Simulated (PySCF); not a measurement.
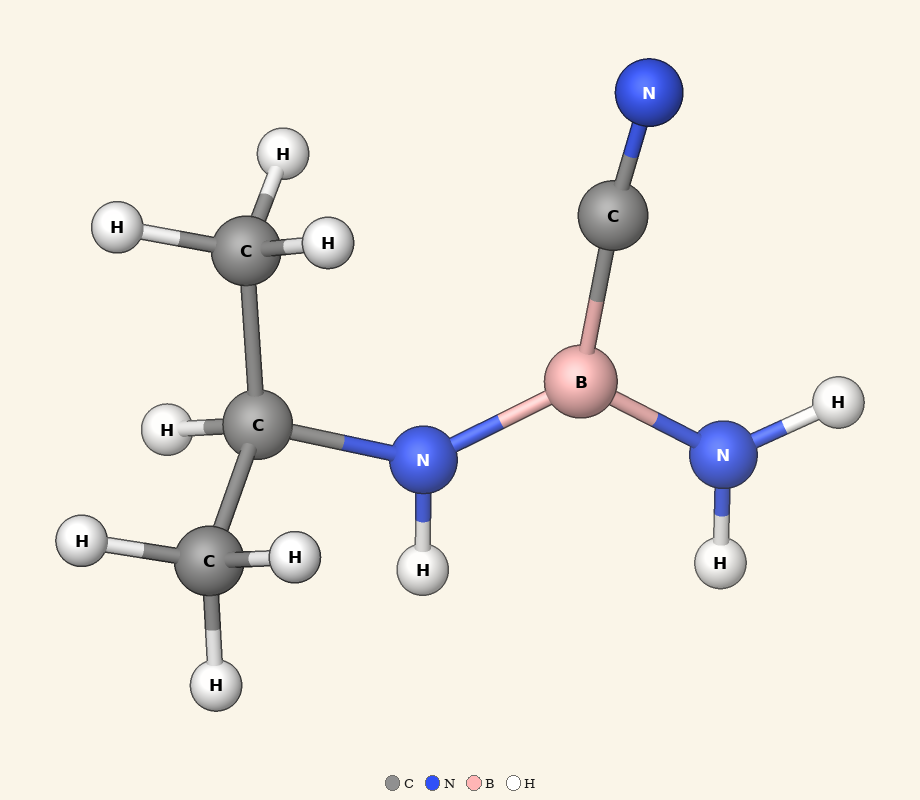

Computed geometry: GFN2-xTB optimisation. No frequency run is at hand to confirm it as a minimum. Method: PBE0/def2-SVPD, gas phase (PySCF 2.14.0). Excitations: vertical, linear response.

Computed properties:

The species is C₄H₁₀BN₃ (`CC(C)NB(N)C#N`).
- dipole moment: 4.76 D
- HOMO energy (Kohn–Sham orbital): −7.10 eV
- LUMO energy (Kohn–Sham orbital): −0.35 eV
- HOMO–LUMO gap: 6.74 eV
- mean static polarisability: 82.3 bohr³
- lowest vertical singlet excitation: 5.86 eV
- its oscillator strength: 0.170

The geometry is semi-empirical. Around B such bond lengths and angles can be off by a tenth of an ångström or more and by several degrees, and values that hang on the shape move with them.

Run time: the TDDFT PBE0/def2-SVPD run behind this (18 atoms in its input) took 1.9 min of wall time on one thread of Arm Neoverse N1, with a peak memory of 0.9 GiB. The host was shared with other jobs, which can slow a run.
